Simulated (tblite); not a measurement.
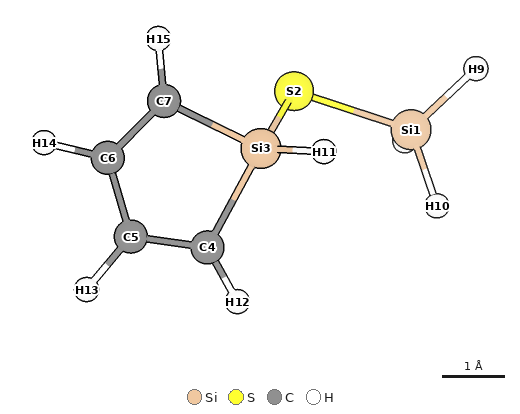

Starting structure of C4H8SSi2. Style: ball-and-stick. Shown at a tilt.

These are results of GFN2-xTB geometry optimisation, gas phase in tblite, not measurements.

```xyz
15

Si    3.3196   -0.2337    0.0116
S     1.3888   -1.1385   -0.2813
Si   -0.1608    0.2466   -0.5794
C    -0.9467    0.8709    0.9719
C    -2.1455    0.3531    1.0487
C    -2.5615   -0.4823   -0.0101
C    -1.7166   -0.6973   -0.9831
H     4.0234   -0.9422    1.0897
H     4.1881   -0.3357   -1.1699
H     3.1483    1.2073    0.3129
H     0.1178    1.3026   -1.5210
H    -0.4368    1.5165    1.6651
H    -2.8067    0.5998    1.9297
H    -3.5678   -0.9641   -0.0406
H    -1.8479   -1.2948   -1.8586
```

> Where does the relaxation end?

The atom that moves furthest after the best rigid fit is H9 (1.90 Å). By element the largest moves are H 1.90 Å, S 0.50 Å, C 0.47 Å, Si 0.43 Å. Near-neighbour distances that change, for instance: S2–Si3 2.100 → 2.158 Å, C5–H13 1.129 → 1.081 Å, C5–C6 1.411 → 1.456 Å, Si3–C4 1.848 → 1.884 Å. Among the angles between lasting bonds that change: Si1–S2–Si3 113.8° → 102.8°, H8–Si1–H9 105.9° → 112.8°, S2–Si3–H11 115.7° → 108.9°. Among other motions, torsion angles change about Si1–S2 by about 55°, S2–Si3 by about 35°. After 141 geometry steps the energy has fallen by 39.2 kJ/mol.

Final geometry:

```xyz
15

Si    3.0260   -0.1623    0.3125
S     1.5491   -1.3348   -0.7104
Si   -0.0890    0.0516   -0.9348
C    -0.6061    0.9247    0.6523
C    -1.8416    0.5270    0.9764
C    -2.4669   -0.4403    0.0851
C    -1.7449   -0.8387   -0.9680
H     4.2088   -1.0024    0.2596
H     3.1925    1.0937   -0.4099
H     2.5724    0.0838    1.6758
H     0.1970    0.9438   -2.0554
H    -0.0500    1.6358    1.2396
H    -2.3814    0.8745    1.8463
H    -3.4637   -0.7966    0.3042
H    -2.1063   -1.5515   -1.6877
```

After the run, drawn alike:

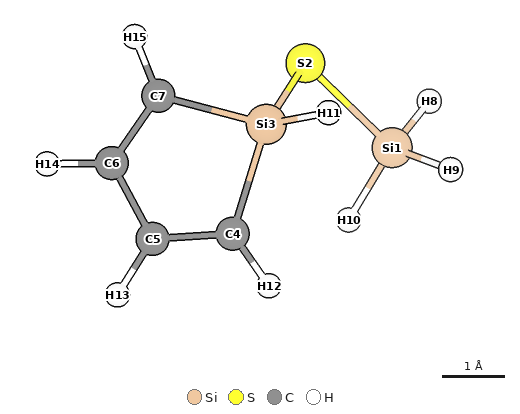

Time and hardware: the GFN2-xTB geometry optimisation behind this (15 atoms in its input) took 3.8 s on one thread of Intel Xeon at 2.5 GHz, with a peak memory of 0.18 GiB. The host was shared with other jobs, which can slow a run.
